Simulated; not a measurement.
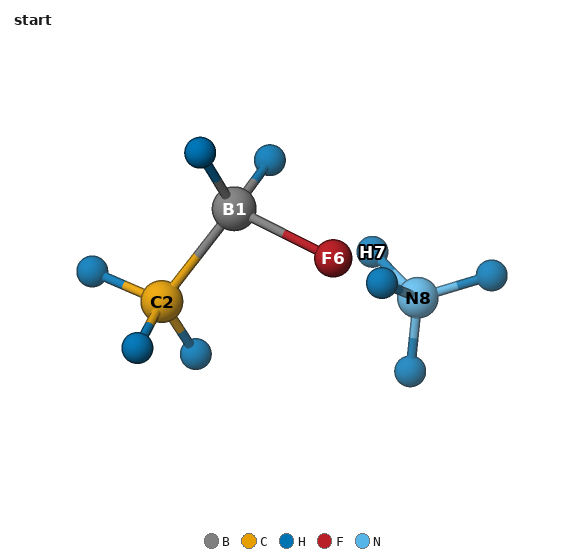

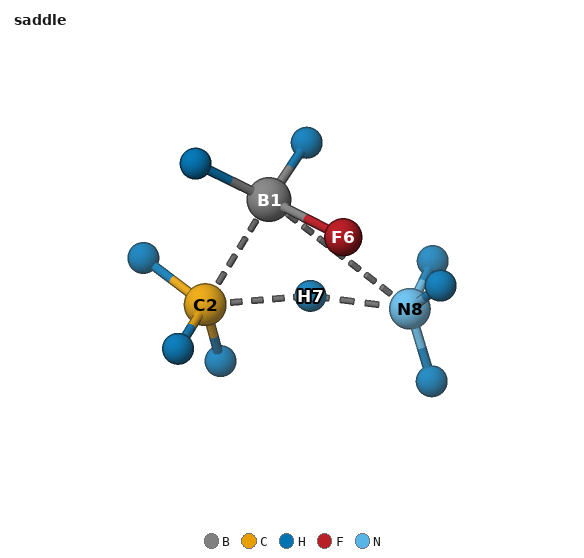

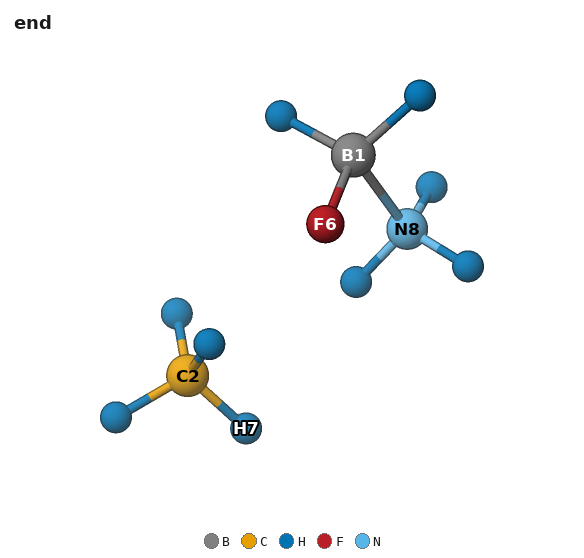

A saddle point and the two end points reached downhill from it. Broken sticks mark bonds that form or break. The species is neutral and a spin singlet. Geometries: PBE0-D4/def2-TZVP; all other levels are single points on them, and energies count from the start as drawn. Program: an electronic-structure code. In CBS estimates cores are frozen, and CCSD(T) − MP2 is taken in the smaller basis.

Which bonds form and which break from start to end?

Answer. Formed: B1–N8, C2–H7; broken: B1–C2, H7–N8. At the saddle point B1···N8 is 2.72 Å, C2···H7 is 1.41 Å, B1···C2 is 1.81 Å, H7···N8 is 1.34 Å.

Give the electronic barrier and the reaction energy from start to end in kJ/mol (no zero-point energy) with CCSD(T)/CBS (MP2 limit from def2-TZVPP and def2-QZVPP plus CCSD(T) − MP2); RHF-MP2 (frozen core)/def2-QZVPP; RHF-CCSD(T) (frozen core)/def2-TZVPP; CAM-B3LYP-D4/def2-TZVPP; direct RPA on PBE orbitals (frozen core)/def2-TZVPP.

```tsv
level	barrier	reaction energy
CCSD(T)/CBS (MP2 limit from def2-TZVPP and def2-QZVPP plus CCSD(T) − MP2)	70.2	−156.6
RHF-MP2 (frozen core)/def2-QZVPP	67.7	−153.3
RHF-CCSD(T) (frozen core)/def2-TZVPP	73.5	−155.0
CAM-B3LYP-D4/def2-TZVPP	74.2	−151.0
direct RPA on PBE orbitals (frozen core)/def2-TZVPP	74.8	−154.2
```

Run times: 12 of the runs behind this (inputs of 13 atoms) took 1.7 to 96 s of wall time each (median 8.8 s), on 4 threads of Arm Neoverse V2. For example: CAM-B3LYP-D4/def2-TZVPP (3 runs), 1.7 to 1.9 s each; MP2/def2-QZVPP (3 runs), 14 to 16 s each; CCSD(T)/def2-TZVPP (3 runs), 94 to 96 s each. Each time covers all that its run computed. The hosts were shared, and the program was a development build.
